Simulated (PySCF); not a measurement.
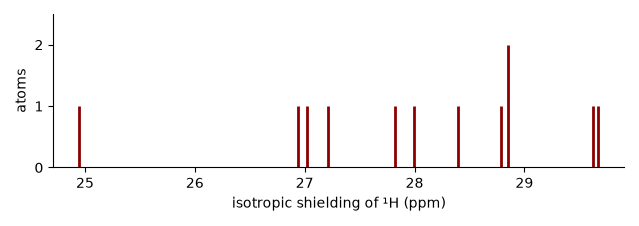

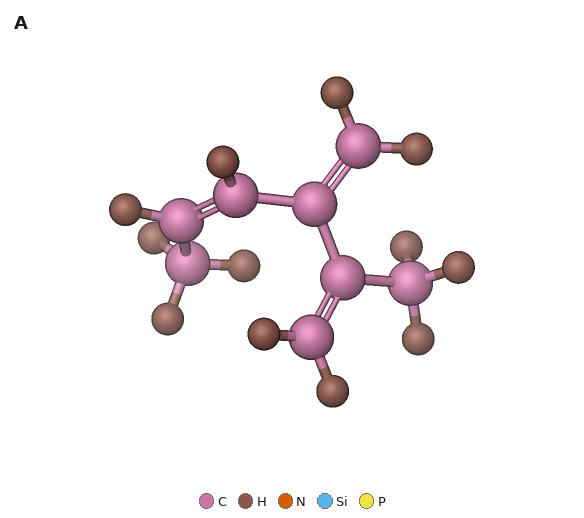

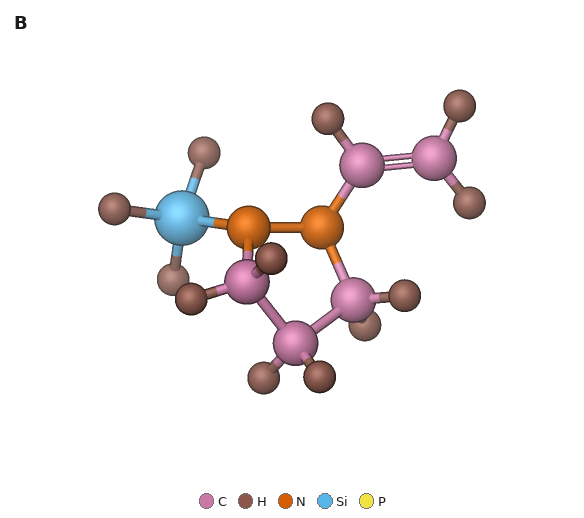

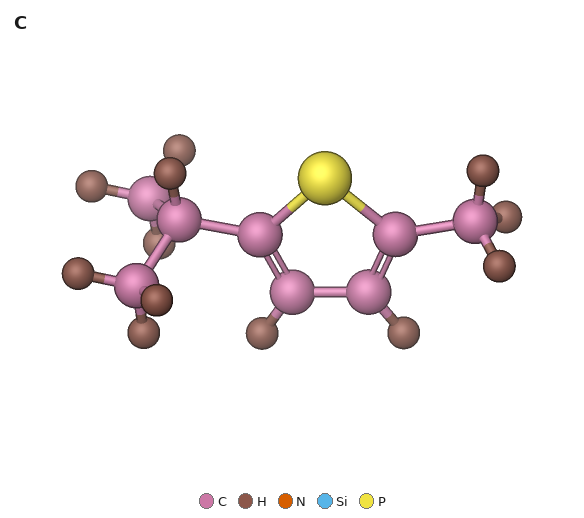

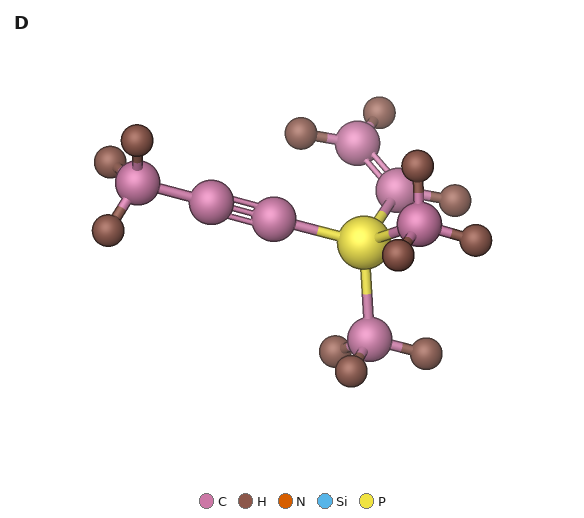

The sticks are computed shieldings of one of the molecules, for one fixed geometry (GFN2-xTB) with near-equal lines merged to their mean. Low shielding means a high chemical shift. Method: GIAO PBE0/pcSseg-1 NMR shielding, non-relativistic, gas phase (PySCF 2.14.0).

Match the spectrum to a structure.

B, `C=CN1CCCN1[SiH3]`. Its 12 H atoms give lines at 24.95, 26.94, 27.03, 27.21, 27.82, 28.00, 28.40, 28.79, 28.85 (2 atoms), 29.62, 29.67 ppm.

The geometry is semi-empirical. Around P, Si such bond lengths and angles can be off by a tenth of an ångström or more and by several degrees, and values that hang on the shape move with them.

Cost: 4 timed runs behind this (PBE0/pcSseg-1 NMR shielding; inputs of 20 to 21 atoms) took 2.1 to 3.6 min of wall time each, on one thread (processor not recorded).
